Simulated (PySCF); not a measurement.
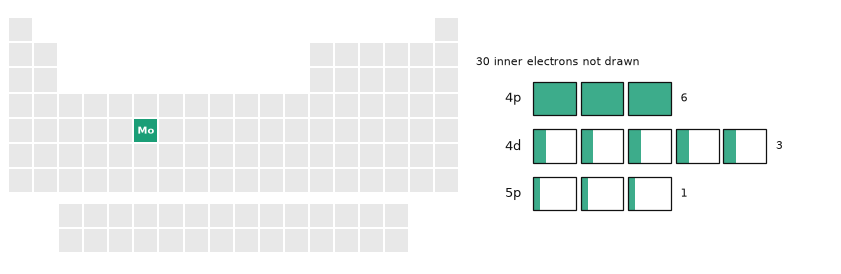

Left, the place of molybdenum in the periodic table; right, the outer shells of the nominal configuration: a box for each of the 2l + 1 orbitals, shaded by the share of the shell that is filled, with the electron count at the right.

**Mo²⁺: atomic calculation**

- system: Mo²⁺, configuration 1s2 2s2 2p6 3s2 3p6 3d10 4s2 4p6 4d3 5p1, multiplicity 5.
- method: unrestricted LC-wPBE, aug-cc-pwCVTZ-PP with ECP28, scalar-relativistic core potential (PySCF)

The input:
```python
from pyscf import gto, scf, dft, mp, cc
mol = gto.M(atom="Mo 0 0 0", charge=2, spin=4, symmetry="D2h",
            basis="aug-cc-pwCVTZ-PP",
            ecp="aug-cc-pwCVTZ-PP")
mf = dft.UKS(mol, xc="LC_WPBE")
mf.irrep_nelec = {'Ag': (1, 1), 'B1g': (1, 0), 'B2g': (1, 0), 'B3g': (1, 0), 'B1u': (1, 1), 'B2u': (2, 1), 'B3u': (1, 1)}
mf.kernel()
```

The script is an equivalent of what the driver set up; the driver started from orbitals of its own, so the log can be shorter than this script's would be, and it computed the properties (radii, ⟨L²⟩, response) afterwards. It held the occupations shell by shell, which the script's counts by irreducible representation don't always enforce.

Output (extracts):
```
damping factor = 0
level_shift factor = 0
DIIS = <class 'pyscf.scf.diis.CDIIS'>
diis_start_cycle = 1
diis_space = 10
diis_damp = 0
SCF conv_tol = 1e-09
SCF conv_tol_grad = None
number electrons alpha = 8  beta = 4
XC functionals = LC_WPBE
    O. A. Vydrov and G. E. Scuseria.,  J. Chem. Phys. 125, 234109 (2006)
cycle= 1 E= -66.6968288125267  delta_E= -0.00422  |g|= 0.0177  |ddm|= 0.34
cycle= 2 E= -66.6970894100128  delta_E= -0.000261  |g|= 0.00508  |ddm|= 0.188
cycle= 3 E= -66.6971220089914  delta_E= -3.26e-05  |g|= 0.00157  |ddm|=  0.1
cycle= 4 E= -66.697125632913  delta_E= -3.62e-06  |g|= 0.000362  |ddm|= 0.0406
cycle= 5 E= -66.6971258802249  delta_E= -2.47e-07  |g|= 3.25e-05  |ddm|= 0.0138
cycle= 6 E= -66.6971258819633  delta_E= -1.74e-09  |g|= 5.94e-06  |ddm|= 0.000856
cycle= 7 E= -66.6971258820406  delta_E= -7.73e-11  |g|= 1.15e-06  |ddm|= 2.36e-05
converged SCF energy = -66.6971258820406  <S^2> = 6.0013112  2S+1 = 5.0005244
```

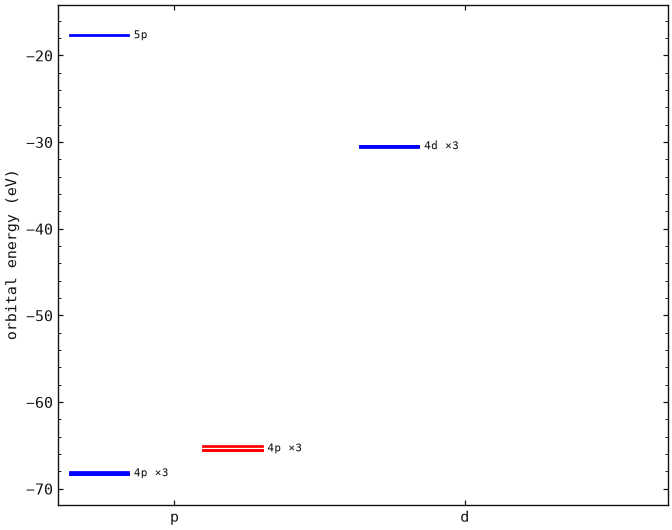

Orbital energies of the mean field, from the top down to −68.3 eV, by angular momentum, α spin at the left of each column and β at the right; ×n counts the orbitals under one label. Empty levels that the record names by l alone aren't drawn. The highest filled orbital is 5p α at −17.7 eV, the lowest empty one d α at −20.4 eV.

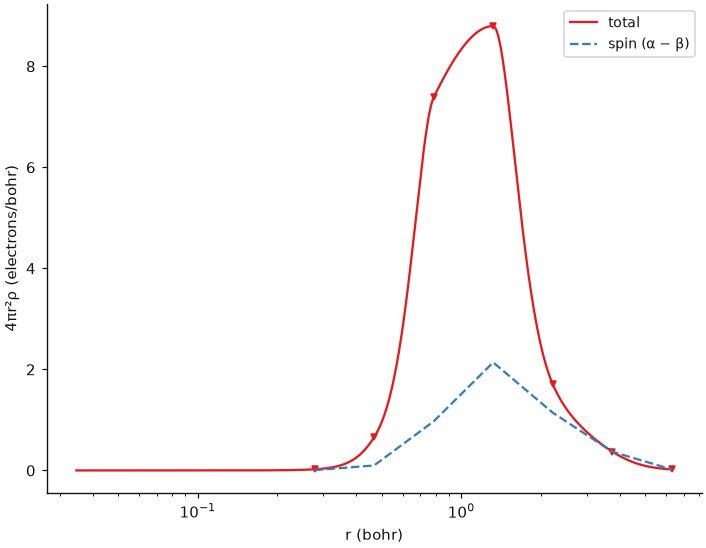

Spherically averaged radial density 4πr²ρ of the mean field (valence electrons alone, under a core potential) and its spin part; markers are the stored points, which are sparse, and the line is a monotone interpolation between them. The largest stored value is 8.79 electrons/bohr at r = 1.3 bohr. Root-mean-square radii of the shells: 4s 1.18, 4p 1.31, 4d 1.78, 5p 3.53 bohr.

Key numbers:

| quantity | value |
| --- | --- |
| outcome | converged |
| total energy (valence electrons, under a core potential) | −66.697126 hartree |
| ⟨S²⟩ | 6.001 |
| ⟨L²⟩ | 14.02 |
| SCF iterations | 7 |
| hardware | 1 CPU thread, shared host |
| CPU time | 6.2 s (integrals apart) |

Notes:

The driver held the occupations shell by shell, and empty d levels lie below the filled 5p. This is not the ground configuration of the species. ⟨L²⟩ departs from that of the intended term, so the determinant mixes terms.
